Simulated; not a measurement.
**GeH6P (doublet): density, localisation and related maps**

Input file:

```
crystal:
  periodic: [false, false, false]
  atoms:
    - {symbol: H, position_ang: [-0.425000, 0.405921, 0.315908]}
    - {symbol: P, position_ang: [-1.048023, 1.882491, 0.104757]}
    - {symbol: Ge, position_ang: [0.466440, -1.233473, 0.273675]}
    - {symbol: H, position_ang: [-1.347730, 1.555466, -1.245655]}
    - {symbol: H, position_ang: [0.242640, 2.370424, -0.236997]}
    - {symbol: H, position_ang: [-0.442998, -2.312500, 0.888333]}
    - {symbol: H, position_ang: [1.762993, -1.092287, 1.090599]}
    - {symbol: H, position_ang: [0.791579, -1.576042, -1.190522]}
basis:
  gaussian: {orbitals: def2-TZVPP}
magnetization: {spin_polarized: true, initial_magnetization: 1}
hamiltonian: {xc: pbe0, dispersion: d4}
output: {orbitals: {seedname: orbitals}}
```

Launched as:

```sh
dft run in.yaml --threads 4 --pin off --events-out ev --progress --plain --max-ram 9574MiB
```

A transition-state structure; geometry: PBE0-D4/def2-TZVP.

All numbers below come from an electronic-structure code, UKS PBE0-D4/def2-TZVPP.

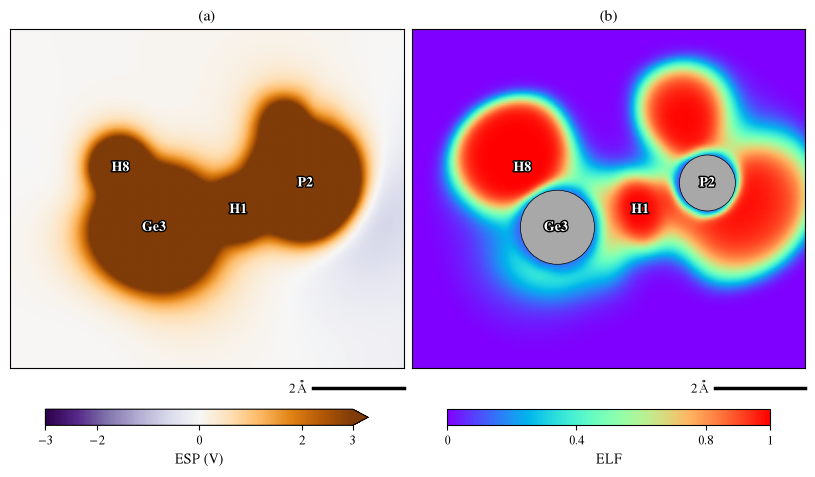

Figure 1. (a) electrostatic potential; (b) electron localisation function on the plane of atoms H1, Ge3 and H8. Grey discs cover the atomic cores in the ELF map.

**Interpret the plot.**

The plane passes through H, P and Ge nuclei. Ge–H (1.54 Å): the ELF climbs to about 1 towards the hydrogen. The ELF also peaks beside P2, away from the bonds: non-bonding electrons, paired or unpaired. In this plane, outside the dense part of the molecule, the potential is most negative (−0.6 V) near P2.

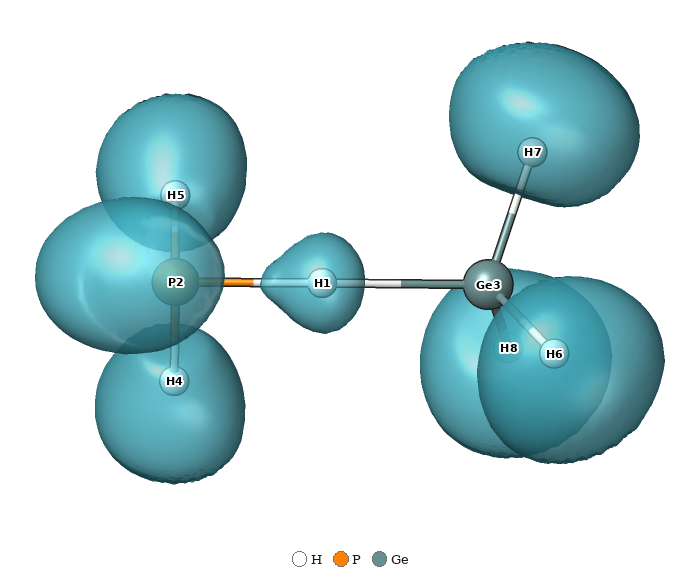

Figure 2. Isosurface of the electron localisation function at 0.9 (cyan), seen across its widest extent. Only the valence region is drawn (cores and ρ < 0.01 e/Å³ removed).

**Identify the bonds, lone pairs and shells in this picture.**

The ELF exceeds this value in six regions around hydrogen nuclei and one lobe on P, pointing away from the bonds (non-bonding electrons).


P–H (1.42 Å): the ELF climbs to about 1 towards the hydrogen.

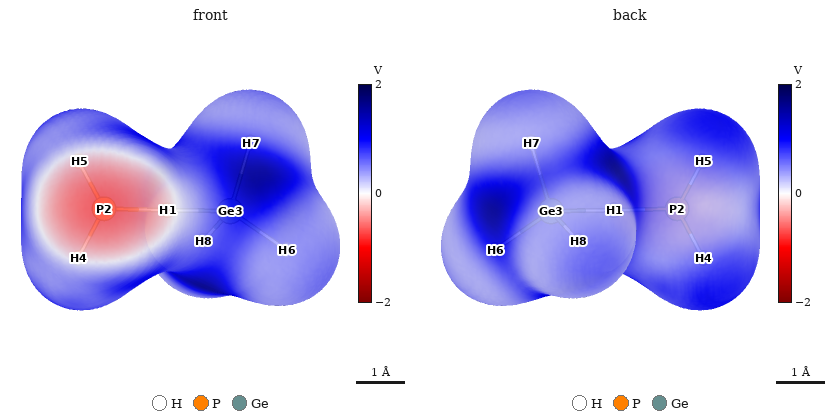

Figure 3. The molecular electrostatic potential painted on the density surface at 0.004 e/bohr³, seen from the front and from behind; red is negative and blue positive.

**Where is the surface potential most negative and most positive?**

The most negative region (about −0.6 V) lies over P2, the most positive (about +1.6 V) over Ge3.

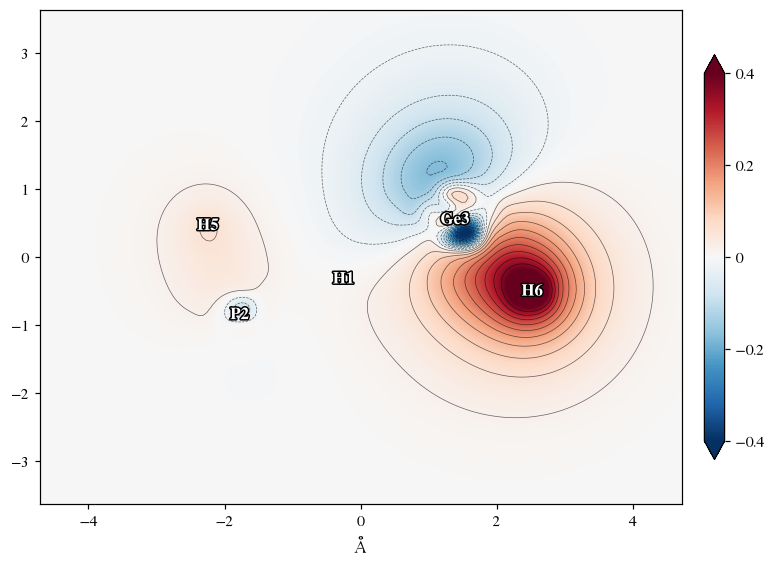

Figure 4. The HOMO−1 (β) on the plane of atoms H1, Ge3 and H6 (values in Å⁻³ᐟ²; the overall sign is arbitrary).

**Where does this orbital lie, and at what energy?**

Its weight (Hirshfeld) is mainly on Ge3 (about 45 %), H7 (about 35 %) and H6 (about 15 %). Its energy is −9.69 eV.

The PBE0-D4/def2-TZVPP run behind this (8 atoms in its input) needed 5.5 s on 4 threads of Intel Xeon at 2.5 GHz. The host was shared with other jobs. The program was a development build.
